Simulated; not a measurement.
**Alloy of CdSe and ZnSe (6 of 32 Cd sites exchanged), 64 atoms**

How does this alloy cell relax, and what gap do PBEsol and HSE06 give?

All numbers are computed with an electronic-structure code (PAW, plane waves).

## Step 1: Starting point

64 atoms (26 Cd, 6 Zn, 32 Se); a = 11.990 Å, b = 11.990 Å, c = 11.990 Å, α = 90.00°, β = 90.00°, γ = 90.00°. All atoms were shaken off their sites by about 0.02 Å along each axis.

The runs, in order: (2) PBEsol cell relaxation at the single k point (¼, ¼, ¼), on 1 × NVIDIA GB200 with 8 threads of Arm Neoverse-V2; (3) HSE06 single point at the Γ point alone, on 1 × NVIDIA GB200 with 8 threads of Arm Neoverse-V2.

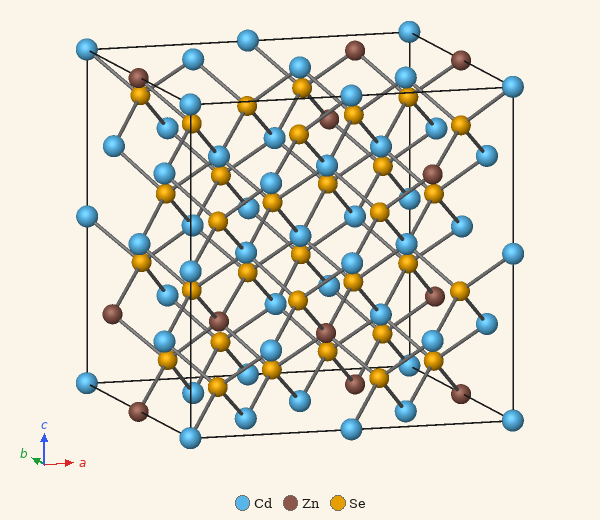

Start, viewed slightly off an axis; cadmium blue, zinc brown, selenium amber. Atoms on faces are repeated.

## Step 2: Relaxing cell and atoms with PBEsol

Input file in.yaml:

```yaml
crystal:
  lattice:
    - [11.990282, 0.000000, 0.000000]
    - [0.000000, 11.990282, 0.000000]
    - [0.000000, 0.000000, 11.990282]
  atoms:
    - { symbol: Cd, position: [0.999181, 0.000896, 0.000642] }
    - { symbol: Cd, position: [0.999922, 0.999869, 0.500517] }
    - { symbol: Cd, position: [0.001845, 0.500696, 0.499709] }
    - { symbol: Cd, position: [0.498313, 0.000328, 0.000888] }
    - { symbol: Cd, position: [0.500686, 0.999785, 0.498480] }
    - { symbol: Cd, position: [0.498710, 0.498182, 0.003206] }
    - { symbol: Cd, position: [0.500261, 0.498828, 0.498240] }
    - { symbol: Cd, position: [0.252320, 0.254228, 0.004341] }
    - { symbol: Cd, position: [0.251752, 0.248580, 0.502277] }
    - { symbol: Cd, position: [0.248352, 0.749273, 0.999286] }
    - { symbol: Cd, position: [0.246114, 0.748104, 0.501972] }
    - { symbol: Cd, position: [0.746640, 0.248509, 0.000713] }
    - { symbol: Cd, position: [0.749933, 0.250078, 0.501363] }
    - { symbol: Cd, position: [0.750051, 0.749694, 0.501896] }
    - { symbol: Cd, position: [0.249518, 0.000935, 0.250183] }
    - { symbol: Cd, position: [0.249755, 0.000833, 0.751312] }
    - { symbol: Cd, position: [0.248543, 0.501295, 0.749167] }
    - { symbol: Cd, position: [0.750103, 0.999820, 0.252577] }
    - { symbol: Cd, position: [0.750685, 0.502036, 0.248756] }
    - { symbol: Cd, position: [0.751307, 0.501921, 0.752111] }
    - { symbol: Cd, position: [0.998243, 0.247957, 0.249304] }
    - { symbol: Cd, position: [0.999438, 0.251835, 0.752330] }
    - { symbol: Cd, position: [0.001972, 0.747906, 0.752324] }
    - { symbol: Cd, position: [0.502276, 0.247576, 0.749883] }
    - { symbol: Cd, position: [0.504514, 0.750973, 0.252149] }
    - { symbol: Cd, position: [0.501887, 0.752095, 0.749378] }
    - { symbol: Zn, position: [0.998616, 0.499055, 0.997585] }
    - { symbol: Zn, position: [0.750710, 0.750562, 0.998537] }
    - { symbol: Zn, position: [0.247831, 0.498495, 0.255116] }
    - { symbol: Zn, position: [0.750378, 0.999806, 0.751598] }
    - { symbol: Zn, position: [0.997988, 0.749092, 0.248765] }
    - { symbol: Zn, position: [0.499765, 0.249497, 0.248215] }
    - { symbol: Se, position: [0.123867, 0.124633, 0.126857] }
    - { symbol: Se, position: [0.124562, 0.123097, 0.623072] }
    - { symbol: Se, position: [0.128596, 0.623099, 0.125539] }
    - { symbol: Se, position: [0.123824, 0.627214, 0.623476] }
    - { symbol: Se, position: [0.625199, 0.126062, 0.126913] }
    - { symbol: Se, position: [0.625784, 0.123042, 0.624229] }
    - { symbol: Se, position: [0.625651, 0.625802, 0.124717] }
    - { symbol: Se, position: [0.624818, 0.621971, 0.627675] }
    - { symbol: Se, position: [0.372646, 0.376716, 0.124561] }
    - { symbol: Se, position: [0.374527, 0.375881, 0.625740] }
    - { symbol: Se, position: [0.372988, 0.874542, 0.125019] }
    - { symbol: Se, position: [0.375141, 0.876793, 0.623718] }
    - { symbol: Se, position: [0.873875, 0.374989, 0.124500] }
    - { symbol: Se, position: [0.874246, 0.373099, 0.625309] }
    - { symbol: Se, position: [0.875977, 0.876624, 0.123146] }
    - { symbol: Se, position: [0.876614, 0.874271, 0.625694] }
    - { symbol: Se, position: [0.372936, 0.124821, 0.372875] }
    - { symbol: Se, position: [0.376031, 0.124984, 0.870656] }
    - { symbol: Se, position: [0.377885, 0.626552, 0.374440] }
    - { symbol: Se, position: [0.375491, 0.624542, 0.873442] }
    - { symbol: Se, position: [0.874129, 0.122138, 0.374626] }
    - { symbol: Se, position: [0.877667, 0.123981, 0.871233] }
    - { symbol: Se, position: [0.874472, 0.623425, 0.375384] }
    - { symbol: Se, position: [0.874858, 0.622925, 0.874060] }
    - { symbol: Se, position: [0.125309, 0.380122, 0.375130] }
    - { symbol: Se, position: [0.122939, 0.373069, 0.875431] }
    - { symbol: Se, position: [0.128643, 0.874852, 0.377265] }
    - { symbol: Se, position: [0.125897, 0.878066, 0.876983] }
    - { symbol: Se, position: [0.624764, 0.375082, 0.374528] }
    - { symbol: Se, position: [0.626457, 0.375624, 0.874962] }
    - { symbol: Se, position: [0.622581, 0.876075, 0.374470] }
    - { symbol: Se, position: [0.626127, 0.874047, 0.873000] }
  symmetry: { detect: false }
kpoints:
  mp_grid: { grid: [1, 1, 1], shift: [0.25, 0.25, 0.25] }
hamiltonian:
  xc: pbesol
scf:
  occupations: { method: fermi_dirac, width: 0.01 }
relax:
  f_tol: 0.03
  max_steps: 80
  escape_saddle: false
  adjacent_minimum: "off"
  cell: { fix: [shape] }
output:
  forces: true
  eigenvalues: true
  populations: true
```

Command:

```
$ dft run in.yaml --threads 8 --pin off --max-ram 118750MiB --runs-dir r --events-out ev --progress --plain --backend cuda --devices 0, --max-vram 170GiB
```

From the report of the run (the log itself wasn't saved):

| item | value |
| --- | --- |
| plane waves | 33641 |
| k points | 1 |
| bands | 663 |
| electrons | 1104 |
| SCF iterations of the last step | 5 |
| free energy (eV) | -406082.9493 |
| E at zero smearing (eV) | -406082.9493 |
| Fermi energy (eV) | 8.076 |
| largest force (eV/Å) | 0.029 on atom 29 |
| pressure (GPa) | 0.00 |

Run time: 6.5 s. Hardware: 1 × NVIDIA GB200 with 8 threads of Arm Neoverse-V2, shared host; peak host memory 2.1 GiB.

Step by step (solves on a freshly chosen basis count as rows, and their energies jump a little):

| accepted step | energy change (eV) | largest force component (eV/Å) | SCF cycles | pressure (GPa) |
| --- | --- | --- | --- | --- |
| 1 | 0.000 | 1.470 | 10 | 0.59 |
| 2 | -1.798 | 0.162 | 8 | -0.47 |
| 3 | -1.908 | 0.075 | 7 | 0.10 |
| 4 | -1.916 | 0.024 | 7 | 0.00 |
| 5 | -1.916 | 0.024 | 5 | 0.00 |

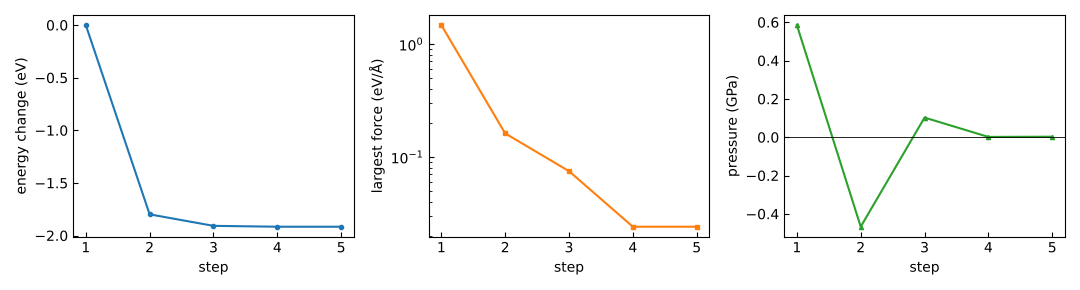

Energy, largest force component and pressure along the relaxation.

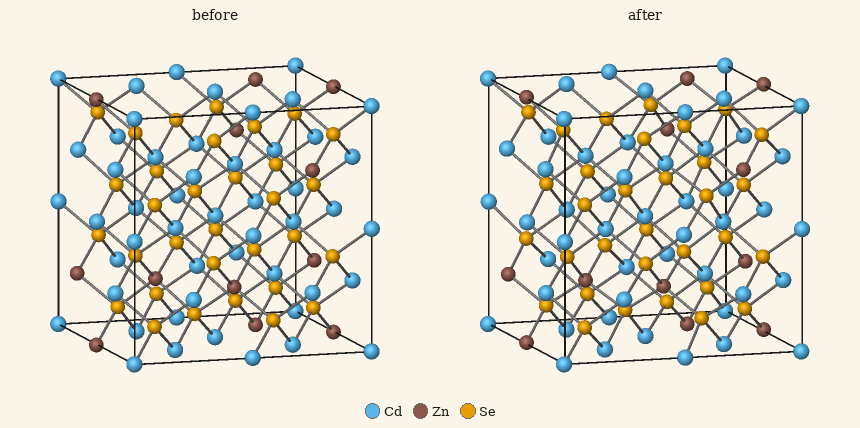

Before and after, at one scale.

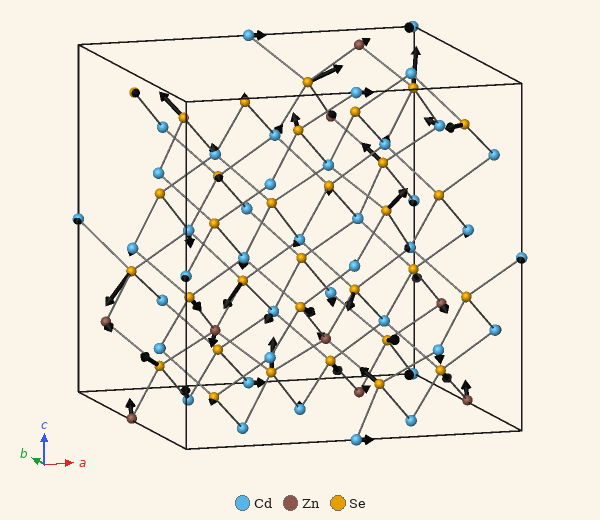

The relaxed cell; black arrows show the larger shifts of the atoms, drawn 7 times longer.

|  | before | after | change |
| --- | --- | --- | --- |
| a (Å) | 11.990 | 11.990 | +0.00 % |
| b (Å) | 11.990 | 11.990 | +0.00 % |
| c (Å) | 11.990 | 11.990 | +0.00 % |
| volume (Å³/atom) | 26.934 | 26.935 | +0.00 % |

Bond lengths by pair after relaxation (within a distance cut, which drops stretched bonds):

| pair | count | mean (Å) | spread (Å) | least | most |
| --- | --- | --- | --- | --- | --- |
| Cd–Se | 104 | 2.628 | 0.011 | 2.604 | 2.655 |
| Se–Zn | 24 | 2.467 | 0.014 | 2.444 | 2.494 |

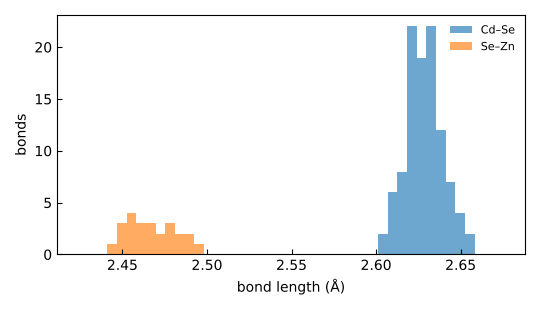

Spread of the bond lengths.

At the single k point (¼, ¼, ¼) the filled levels end at 7.215 eV and the empty ones begin at 8.933 eV, a spacing of 1.72 eV.

## Step 3: Single point with HSE06

Input file in.yaml:

```yaml
crystal:
  lattice:
    - [11.990305, 0.000000, 0.000000]
    - [0.000000, 11.990305, 0.000000]
    - [0.000000, 0.000000, 11.990305]
  atoms:
    - { symbol: Cd, position: [0.994563, 0.995006, 0.000596] }
    - { symbol: Cd, position: [0.998520, 0.996867, 0.498452] }
    - { symbol: Cd, position: [0.001558, 0.502606, 0.495460] }
    - { symbol: Cd, position: [0.506915, 0.000242, 0.000131] }
    - { symbol: Cd, position: [0.502541, 0.003191, 0.500363] }
    - { symbol: Cd, position: [0.499505, 0.500279, 0.006265] }
    - { symbol: Cd, position: [0.497638, 0.498548, 0.494712] }
    - { symbol: Cd, position: [0.250244, 0.256120, 0.004899] }
    - { symbol: Cd, position: [0.252612, 0.252177, 0.495997] }
    - { symbol: Cd, position: [0.244896, 0.744067, 0.006229] }
    - { symbol: Cd, position: [0.247629, 0.748646, 0.493481] }
    - { symbol: Cd, position: [0.750301, 0.249496, 0.001293] }
    - { symbol: Cd, position: [0.747003, 0.248227, 0.500560] }
    - { symbol: Cd, position: [0.753131, 0.752266, 0.500633] }
    - { symbol: Cd, position: [0.249662, 0.999573, 0.250643] }
    - { symbol: Cd, position: [0.250939, 0.000649, 0.749221] }
    - { symbol: Cd, position: [0.247222, 0.500701, 0.753961] }
    - { symbol: Cd, position: [0.750826, 0.997493, 0.246137] }
    - { symbol: Cd, position: [0.751040, 0.501775, 0.246922] }
    - { symbol: Cd, position: [0.753983, 0.504265, 0.755354] }
    - { symbol: Cd, position: [0.001941, 0.254595, 0.247908] }
    - { symbol: Cd, position: [0.998000, 0.250820, 0.753524] }
    - { symbol: Cd, position: [0.995722, 0.749835, 0.755441] }
    - { symbol: Cd, position: [0.503257, 0.247571, 0.750733] }
    - { symbol: Cd, position: [0.499719, 0.746907, 0.247230] }
    - { symbol: Cd, position: [0.506377, 0.753592, 0.753410] }
    - { symbol: Zn, position: [0.999559, 0.503733, 0.005440] }
    - { symbol: Zn, position: [0.756092, 0.749543, 0.000900] }
    - { symbol: Zn, position: [0.246737, 0.499408, 0.246900] }
    - { symbol: Zn, position: [0.751078, 0.996076, 0.754149] }
    - { symbol: Zn, position: [0.999397, 0.743606, 0.244587] }
    - { symbol: Zn, position: [0.497112, 0.252846, 0.250086] }
    - { symbol: Se, position: [0.122402, 0.123196, 0.122987] }
    - { symbol: Se, position: [0.124362, 0.126592, 0.622525] }
    - { symbol: Se, position: [0.118030, 0.615711, 0.132166] }
    - { symbol: Se, position: [0.122803, 0.627075, 0.626267] }
    - { symbol: Se, position: [0.618730, 0.133640, 0.133199] }
    - { symbol: Se, position: [0.633491, 0.115513, 0.634534] }
    - { symbol: Se, position: [0.633091, 0.633250, 0.116698] }
    - { symbol: Se, position: [0.625494, 0.623034, 0.622653] }
    - { symbol: Se, position: [0.374470, 0.377684, 0.139583] }
    - { symbol: Se, position: [0.375074, 0.374827, 0.627487] }
    - { symbol: Se, position: [0.375000, 0.874613, 0.122646] }
    - { symbol: Se, position: [0.375135, 0.872837, 0.622145] }
    - { symbol: Se, position: [0.880706, 0.381293, 0.117574] }
    - { symbol: Se, position: [0.874571, 0.377337, 0.623017] }
    - { symbol: Se, position: [0.875212, 0.859724, 0.125840] }
    - { symbol: Se, position: [0.869307, 0.880942, 0.633498] }
    - { symbol: Se, position: [0.382053, 0.130447, 0.367815] }
    - { symbol: Se, position: [0.374420, 0.126046, 0.878195] }
    - { symbol: Se, position: [0.366661, 0.617174, 0.363916] }
    - { symbol: Se, position: [0.376188, 0.626200, 0.876951] }
    - { symbol: Se, position: [0.875204, 0.126085, 0.371834] }
    - { symbol: Se, position: [0.867031, 0.117231, 0.870484] }
    - { symbol: Se, position: [0.879954, 0.632090, 0.367721] }
    - { symbol: Se, position: [0.877319, 0.624891, 0.891530] }
    - { symbol: Se, position: [0.131970, 0.382147, 0.367822] }
    - { symbol: Se, position: [0.115575, 0.383407, 0.885152] }
    - { symbol: Se, position: [0.114654, 0.866447, 0.363663] }
    - { symbol: Se, position: [0.126406, 0.873952, 0.876626] }
    - { symbol: Se, position: [0.620080, 0.368844, 0.365904] }
    - { symbol: Se, position: [0.624537, 0.376586, 0.876686] }
    - { symbol: Se, position: [0.623852, 0.873508, 0.373671] }
    - { symbol: Se, position: [0.642614, 0.873836, 0.879071] }
kpoints:
  mp_grid: { grid: [1, 1, 1] }
hamiltonian:
  xc: hse06
scf:
  occupations: { method: fermi_dirac, width: 0.01 }
output:
  forces: true
  eigenvalues: true
  populations: true
  eigenstates: { kpoints: [[0, 0, 0]], e_range: [-6.0, 6.0], localisation: true }
```

Command:

```
$ dft run in.yaml --threads 8 --pin off --max-ram 118750MiB --runs-dir r --events-out ev --progress --plain --backend cuda --devices 0, --max-vram 170GiB
```

From the report of the run (the log itself wasn't saved):

| item | value |
| --- | --- |
| plane waves | 33641 |
| k points | 1 |
| bands | 663 |
| electrons | 1104 |
| SCF iterations | 22 |
| outer exchange loops | 3 |
| free energy (eV) | -409728.4648 |
| E at zero smearing (eV) | -409728.4648 |
| Fermi energy (eV) | 7.737 |
| largest force (eV/Å) | 0.086 on atom 61 |

Run time: 50 s. Hardware: 1 × NVIDIA GB200 with 8 threads of Arm Neoverse-V2, shared host; peak host memory 6.3 GiB.

Top filled level 6.896 eV, lowest empty level 8.572 eV: 1.68 eV apart at the Γ point alone.

The states next to the gap (eigenstates.tsv), from the top filled level:

| level (eV) | spin | filling | atoms sharing it | main element | its share | largest atom |
| --- | --- | --- | --- | --- | --- | --- |
| -0.01 | both | 2.00 | 44.4 | Se | 0.82 | – |
| -0.01 | both | 2.00 | 44.4 | Se | 0.82 | – |
| 0.00 | both | 2.00 | 43.4 | Se | 0.82 | – |
| 1.68 | both | 0.00 | 59.0 | Cd | 0.53 | – |

The largest force by HSE06 is only 0.09 eV/Å (on Se61), so the positions lie close to this level's own in this cell.

## Step 4: Results

```
             level         time   k points  top filled to lowest empty (eV)
PBEsol, relaxation  6.5 s (GPU)  (¼, ¼, ¼)                             1.72
             HSE06   50 s (GPU)          Γ                             1.68
```

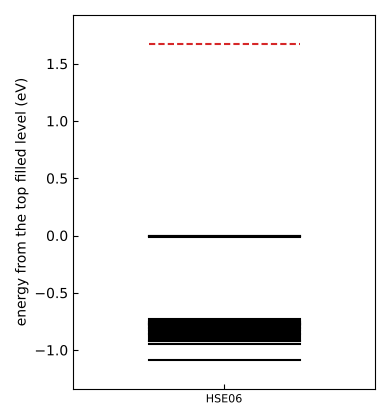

Levels near the gap by HSE06: filled black, empty red and dashed.

```
     quantity                                                                         value
   relaxation                                              5 recorded steps, 1.92 eV gained
largest shift                                                                 0.26 Å (Se59)
 relaxed cell  a = 11.990 Å, b = 11.990 Å, c = 11.990 Å, α = 90.00°, β = 90.00°, γ = 90.00°
   mean bonds                                                    Cd–Se 2.628, Se–Zn 2.467 Å
```

**Reading.** Relaxation gains 1.92 eV, with shifts up to 0.26 Å (Se59), while the volume changes by +0.0 %. The mean lengths of the listed bonds run from Se–Zn 2.47 Å to Cd–Se 2.63 Å. Rows on different k points differ by sampling as well as by level. Spin–orbit coupling is left out, which matters for the band edges of the heavier elements here. With one k point the spacing samples only the states that fold onto it, so it can exceed the gap over the zone.
